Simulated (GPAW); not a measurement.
# Dielectric function and optical constants of ZnO (zincite)

Aim: the dielectric function of ZnO (zincite), and the optical constants that follow from it.

Main program and level: GPAW 26.7.0; DFT, PBE, plane-wave PAW (GPAW data sets), scalar-relativistic, RPA, optical limit.

### 1. Set-up

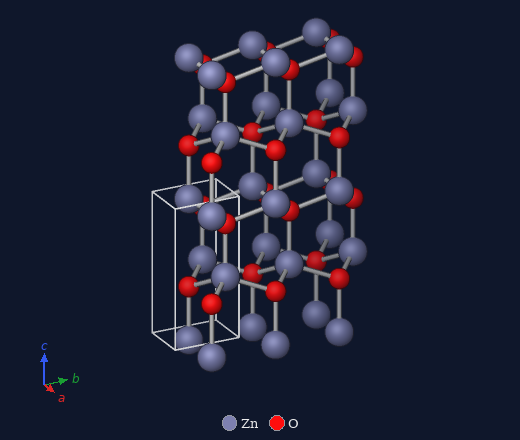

Start, viewed slightly off an axis; zinc blue, oxygen red. 2×3×2 cells are drawn. Some periodic images of atoms are drawn too.

### 2. Ground state

The self-consistent density comes first; it also tells whether there is a gap, which decides the occupations and the need for a Drude term.

This step: DFT, PBE, plane-wave PAW (GPAW data sets), scalar-relativistic, ground state (GPAW 26.7.0).

Contents of gs.py:

```python
from ase import Atoms
from ase.dft.bandgap import bandgap
from gpaw import GPAW, PW, FermiDirac

atoms = Atoms(['Zn', 'Zn', 'O', 'O'],
              cell=[[3.249308000000, 0.000000000000, 0.000000000000],
                    [-1.624654000000, 2.813983272700, 0.000000000000],
                    [0.000000000000, 0.000000000000, 5.205709000000]],
              scaled_positions=[[0.666666666700, 0.333333333300, 0.000000000000],
                                [0.333333333300, 0.666666666700, 0.500000000000],
                                [0.333333333300, 0.666666666700, 0.879010000000],
                                [0.666666666700, 0.333333333300, 0.379010000000]],
              pbc=[True, True, True])
atoms.calc = GPAW(mode=PW(500), xc='PBE', kpts={'size': (9, 9, 5), 'gamma': True},
                  occupations=FermiDirac(0.05), maxiter=150, txt='gs.txt')
print('energy (eV)', atoms.get_potential_energy())
print('Fermi level (eV)', atoms.calc.get_fermi_level())
print('valence electrons', atoms.calc.get_number_of_electrons())
print('gap (eV)', bandgap(atoms.calc, output=None)[0])
print('direct gap (eV)', bandgap(atoms.calc, direct=True, output=None)[0])
atoms.calc.write('gs.gpw')
```

Started as:

```
OMP_NUM_THREADS=1 python gs.py
```

Numbers of over 12 decimals in the logs are rounded to 6 here.

Output:

```text
__  _  _
 | _ |_)|_||  |
 |__||  | ||/\| - 26.7.0

Versions:
  Python: 3.12.14
  ASE:    3.29.0
  Numpy:  2.5.5
  Scipy:  1.18.1
  Libxc:  7.0.0

Input parameters:
  mode=PW(ecut=500.0),
  kpts=MonkhorstPack(size=(9, 9, 5), gamma=True),
  maxiter=150,
  occupations=Occupations(name='fermi-dirac', width=0.05, fixmagmom=False),
  xc=XC(name='PBE')

Diagonalizing LCAO Hamiltonian
Converting LCAO to pw mode

        O

        Zn

           O

           Zn

Atoms  # Å, Bohr magnetons
|   | symbol |         x |        y |        z |    initial magnetic moments |
| 0 |     Zn |  1.624654 | 0.937994 | 0.000000 | ( 0.0000,  0.0000,  0.0000) |
| 1 |     Zn | -0.000000 | 1.875989 | 2.602854 | ( 0.0000,  0.0000,  0.0000) |
| 2 |      O | -0.000000 | 1.875989 | 4.575870 | ( 0.0000,  0.0000,  0.0000) |
| 3 |      O |  1.624654 | 0.937994 | 1.973016 | ( 0.0000,  0.0000,  0.0000) |

Unit cell  # Å
| periodic |         x |        y |        z |  lengths |     angles |
|      yes |  3.249308 | 0.000000 | 0.000000 | 3.249308 |  90.000000 |
|      yes | -1.624654 | 2.813983 | 0.000000 | 3.249308 |  90.000000 |
|      yes |  0.000000 | 0.000000 | 5.205709 | 5.205709 | 120.000000 |

Number of symmetries: 6
Symmetry operations  # r_c * U_cc + t_c -> r_c
|   | kind |            matrix            |
| 0 |  σ   |  1, 1, 0,  0,-1, 0,  0, 0, 1 |
| 1 |  E   |  1, 0, 0,  0, 1, 0,  0, 0, 1 |
| 2 |  C3  |  0, 1, 0, -1,-1, 0,  0, 0, 1 |
| 3 |  σ   |  0,-1, 0, -1, 0, 0,  0, 0, 1 |
| 4 |  σ   | -1, 0, 0,  1, 1, 0,  0, 0, 1 |
| 5 |  C3  | -1,-1, 0,  1, 0, 0,  0, 0, 1 |

BZ-sampling:
  Number of BZ points: 405
  Number of IBZ points: 50

  Monkhorst-Pack size: [9, 9, 5]
  Monkhorst-Pack shift: [0, 0, 0]

K-points  # in reciprocal-cell coordinates
|     |                                coordinates |     weight |
|   0 | (  0.00000000,   0.00000000,   0.00000000) | 0.00246914 |
|   1 | (  0.00000000,   0.00000000,   0.20000000) | 0.00493827 |
|   2 | (  0.00000000,   0.00000000,   0.40000000) | 0.00493827 |
|   3 | (  0.11111111,   0.00000000,  -0.40000000) | 0.01481481 |
|   4 | (  0.11111111,   0.00000000,  -0.20000000) | 0.01481481 |
|   5 | (  0.11111111,   0.00000000,   0.00000000) | 0.01481481 |
|   6 | (  0.11111111,   0.00000000,   0.20000000) | 0.01481481 |
|   7 | (  0.11111111,   0.00000000,   0.40000000) | 0.01481481 |
|   8 | (  0.22222222,  -0.11111111,   0.00000000) | 0.01481481 |
|   9 | (  0.22222222,  -0.11111111,   0.20000000) | 0.02962963 |
| ... |                                            |            |
|  49 | (  0.44444444,   0.44444444,   0.40000000) | 0.02962963 |

Plane wave coefficients: 1228
Cutoff: 500.0 eV

Spin-components: 1 (collinear spins)
Bands:           26
Projectors:      22
Spin-degeneracy: 2
Datatype:        complex128

Parallelization:
  kpt:    1
  domain: 1
  band:   1

Density:
  Valence electrons: 36.0
  Components: 1
  Grid points: [18 18 27]
  Charge: 0.0  # |e|

Potential:
  Grid points: [18 18 27]

species:
  Zn:
    name:    Zinc
    id:
    Z:       30.0
    valence: 12
    core:    18
    charge:  0.0  # [|e|]
    compensation charges:
      type: gauss
      rc: 0.37  # [Å]
      lmax: 2
    cutoffs:
      filter: 2.14  # [Å]
      core: 2.28  # [Å]
    projectors
    | kind |    occ | energy [eV] | rcut [Å] |
    |   4s |  2.000 |      -5.977 |    1.286 |
    |   4p |  0.000 |      -1.117 |    1.270 |
    |   3d | 10.000 |     -10.142 |    1.180 |
    |    s |        |      21.234 |    1.286 |
    |    p |        |      26.095 |    1.270 |
    |    d |        |      17.070 |    1.180 |

    Using partial waves for Zn as LCAO basis

  O:
    name:    Oxygen
    id:
    Z:       8.0
    valence: 6
    core:    2
    charge:  0.0  # [|e|]
    compensation charges:
      type: gauss
      rc: 0.21  # [Å]
      lmax: 2
    cutoffs:
      filter: 1.17  # [Å]
      core: 0.83  # [Å]
    projectors
    | kind |    occ | energy [eV] | rcut [Å] |
    |   2s |  2.000 |     -23.961 |    0.688 |
    |   2p |  4.000 |      -9.029 |    0.598 |
    |    s |        |       3.251 |    0.688 |
    |    p |        |      18.182 |    0.598 |
    |    d |        |       0.000 |    0.619 |

    Using partial waves for O as LCAO basis

Reference energy: -101804.357908  # eV

eigensolver:
  PPCG
  Converge bands: occupied
  niter=2

density mixing:
  MSR1-Mixer
  Pratt-step length: 0.05
  Maximum mixing coefficient: 0.75
  Old densities: 10
  SVD Regularization: 0.005
  Good broyden scale: 1.0
  Trust region scale: 1.0
  Backstep threshold: 4.0
  History deletion threshold: 6.0
  Fourier metric: weight=20.0, sigma=0.015

occupation numbers:
  Fermi-Dirac:
    width: 0.0500  # eV

poisson solver:
  ecut: 4000.0  # eV

xc functional:
  name: PBE with 2 nearest neighbor stencil

convergence criteria:
- Maximum [total energy] change in last 3 cyles: 0.0005 eV / valence electron
- Maximum integral of absolute [dens]ity change: 0.0001 electrons / valence electron
- Maximum integral of absolute [eigenst]ate change: 4e-08 eV^2 / valence electron
maximum number of iterations: 150

SCF iterations
|iter     |      energy | eigst |  dens |
|iter:   1||  -20.543559 | +0.23 |       |
|iter:   2||  -19.708311 | -1.34 | -0.99 |
|iter:   3||  -17.628248 | -0.35 | -1.04 |
|iter:   4||  -17.619992 | -2.92 | -1.62 |
|iter:   5||  -17.622370c| -2.39 | -1.88 |
|iter:   6||  -17.622509c| -4.28 | -2.97 |
|iter:   7||  -17.622640c| -5.27 | -3.31 |
|iter:   8||  -17.622671c| -5.66 | -3.63 |
|iter:   9||  -17.622671c| -7.11 | -4.81c|
|iter:  10||  -17.622671c| -8.56c| -4.97c|

Converged in 10 steps
SCF loop duration: 25.642 s (2.564 s/step)
Energy contributions relative to reference atoms: (reference = -101804.357908)

Energy contributions:
  Kinetic:          37.941331
  Coulomb:         -31.704161
  Zero:              0.020882
  External:          0.000000
  Xc:              -23.880721
  Entropy:          -0.000005
  Spinorbit:         0.000000
  ----------------------------
  Free energy:     -17.622673
  Extrapolated:    -17.622671

dipole moment: (-0.000029, 0.000017, -8.224319)  # |e|*Ang

Fermi level: 4.350
Eigenvalues  # (at kpt = [0.000, 0.000, 0.000])
| band index |      eig [eV] | occ [0-2] |
|          0 |       -14.187 |     2.000 |
|        ... |               |           |
|         10 |        -0.361 |     2.000 |
|         11 |        -0.361 |     2.000 |
|         12 |        -0.095 |     2.000 |
|         13 |         3.116 |     2.000 |
|         14 |         3.116 |     2.000 |
|         15 |         3.853 |     2.000 |
|         16 |         3.924 |     2.000 |
|         17 |         3.924 |     2.000 |
|         18 |         4.691 |     0.002 |
|         19 |         9.122 |     0.000 |
|         20 |        12.185 |     0.000 |
|         21 |        16.770 |     0.000 |
|         22 |        16.770 |     0.000 |
|         23 |        18.031 |     0.000 |
|         24 |        18.042 |     0.000 |
|         25 |        18.042 |     0.000 |

Gap: 0.767 eV
Transition (v -> c):
  (s=0, k=0, n=17, [0.00, 0.00, 0.00]) -> (s=0, k=0, n=18, [0.00, 0.00, 0.00])
No difference between direct/indirect transitions

--- standard output ---
energy (eV) -17.622671
Fermi level (eV) 4.349640
valence electrons 36.0
gap (eV) 0.767289
direct gap (eV) 0.767289
```

Wall time 27 s (1 thread of Arm Neoverse V2, shared host); peak memory 0.19 GiB.

This step gave:

| Property | Result |
| --- | --- |
| energy | -17.62 eV |
| Fermi energy | 4.350 eV |
| gap on the k-mesh | 0.7673 eV |
| direct gap on the mesh | 0.7673 eV |
| electrons | 36 |

There is a gap, 0.77 eV on this mesh (points off the mesh can give less), so no carriers' term is needed.

### 3. Bands for the response

At the fixed density, many empty bands are solved on the mesh of the response, since the spectrum sums over them.

This step: DFT, PBE, plane-wave PAW (GPAW data sets), scalar-relativistic, bands at fixed density (GPAW 26.7.0).

Contents of nscf.py:

```python
from ase.dft.bandgap import bandgap
from gpaw import GPAW, FermiDirac

calc = GPAW('gs.gpw').fixed_density(kpts={'size': (12, 12, 6), 'gamma': True}, nbands=48, convergence={'bands': 42},
                                    occupations=FermiDirac(0.001), txt='nscf.txt')
print('gap (eV)', bandgap(calc, output=None)[0])
print('direct gap (eV)', bandgap(calc, direct=True, output=None)[0])
print('top band over the Fermi level (eV)', min(calc.get_eigenvalues(kpt=k)[41] for k in range(len(calc.get_ibz_k_points()))) - calc.get_fermi_level())
calc.write('full.gpw', mode='all')
```

Started as:

```
OMP_NUM_THREADS=1 python nscf.py
```

Output:

```text
Diagonalizing LCAO Hamiltonian
Converting LCAO to pw mode
convergence criteria:
- Maximum integral of absolute [eigenst]ate change: 4e-08 eV^2 / valence electron
maximum number of iterations: 150

SCF iterations
|iter     |      energy | eigst |  dens |
|iter:   1||             | +3.55 |       |
|iter:   2||             | +2.52 |       |
|iter:   3||             | +1.98 |       |
|iter:   4||             | +1.28 |       |
|iter:   5||             | +0.61 |       |
|iter:   6||             | -0.13 |       |
|iter:   7||             | -0.79 |       |
|iter:   8||             | -1.49 |       |
|iter:   9||             | -2.11 |       |
|iter:  10||             | -2.78 |       |
|iter:  11||             | -3.38 |       |
|iter:  12||             | -4.01 |       |
|iter:  13||             | -4.61 |       |
|iter:  14||             | -5.25 |       |
|iter:  15||             | -5.84 |       |
|iter:  16||             | -6.47 |       |
|iter:  17||             | -7.08 |       |
|iter:  18||             | -7.73c|       |
SCF steps: 18
  __  _  _
 | _ |_)|_||  |
 |__||  | ||/\| - 26.7.0

Versions:
  Python: 3.12.14
  ASE:    3.29.0
  Numpy:  2.5.5
  Scipy:  1.18.1
  Libxc:  7.0.0

Input parameters:
  mode=PW(ecut=500.0),
  convergence={'bands': 42},
  gpts=array([18, 18, 27]),
  kpts=MonkhorstPack(size=(12, 12, 6), gamma=True),
  maxiter=150,
  nbands=48,
  occupations=Occupations(name='fermi-dirac', width=0.001, fixmagmom=False),
  parallel={},
  xc=XC(name='PBE')

--- standard output ---
gap (eV) 0.767289
direct gap (eV) 0.767289
top band over the Fermi level (eV) 30.130682
```

Elapsed: 2.5 min, on 1 thread; peak memory 0.3 GiB.

### 4. Dielectric function, RPA

Transitions between filled and empty bands, summed over the zone, give the optical response, so mesh, band count and broadening shape it.

The induced potential is part of this response.

This step: DFT, PBE, plane-wave PAW (GPAW data sets), scalar-relativistic, RPA, optical limit (GPAW 26.7.0).

Contents of df.py:

```python
from gpaw.response.df import DielectricFunction

df = DielectricFunction('full.gpw', frequencies={'type': 'nonlinear', 'domega0': 0.03, 'omega2': 8},
                        ecut=50,
                        eta=0.15,
                        nbands=42,
                        txt='df.txt')
for direction in ['x', 'z']:
    df.get_dielectric_function(xc='RPA', direction=direction, filename=f'df_{direction}.csv')
```

Started as:

```
OMP_NUM_THREADS=1 python df.py
```

Output:

```text
Using integrator: PointIntegrator
NonLinearFrequencyDescriptor(from 0.000 to 53.918 eV, 475 points)
Nonperiodic BCs:  [False False False]
Using integrator: PointIntegrator
NonLinearFrequencyDescriptor(from 0.000 to 53.918 eV, 475 points)
Nonperiodic BCs:  [False False False]

Calculating chi0 body with:
    Ground state adapter containing:
    Number of spins: 1
    Number of kpoints: 864
    Number of irreducible kpoints: 100
    Number of completely occupied states: 18
    Number of partially occupied states: 18

    Linear response parametrization:
    q_c: [0.0, 0.0, 0.0]
    Number of frequency points: 475
    Planewave cutoff: 50.0
    Number of bands: 42
    Number of planewaves: 37
    Broadening (eta): 0.15

Integrating chi0 body.

Symmetries of q_c:
    Direct symmetries (Uq -> q): 6
    Indirect symmetries (TUq -> q): 6
In total 12 allowed symmetries.

100 groups of equivalent kpoints. 88.425926% reduction.

Integral kind: spectral function

Calculating chi0 optical extensions with:
    Ground state adapter containing:
    Number of spins: 1
    Number of kpoints: 864
    Number of irreducible kpoints: 100
    Number of completely occupied states: 18
    Number of partially occupied states: 18

    Linear response parametrization:
    Number of frequency points: 475
    Planewave cutoff: 50.0
    Number of bands: 42
    Number of planewaves: 37
    Broadening (eta): 0.15
Integrating chi0 head and wings.

Symmetries of q_c:
    Direct symmetries (Uq -> q): 6
    Indirect symmetries (TUq -> q): 6
In total 12 allowed symmetries.

100 groups of equivalent kpoints. 88.425926% reduction.

Integral kind: spectral function wings
```

Wall time 17 s (1 thread); peak memory 0.28 GiB.

Read-outs, printed or worked out from the files:

```
electronic dielectric constant ε∞, mean over x, y and z (by symmetry where fewer were run) : 5.508
```

[end of part 1 of 2]

[Machine, clock and banner lines and Python warnings are left out of the logs.]

[Logs are printed without paths, hosts, clocks, repeated set-up lines and the standing remarks that a program may print on its own settings, such as how far it seeks lower states.]

[Hosts, paths, dates, database ids (printed as entryN), source tags and the programs' standing remarks are cut or masked in the printed files.]
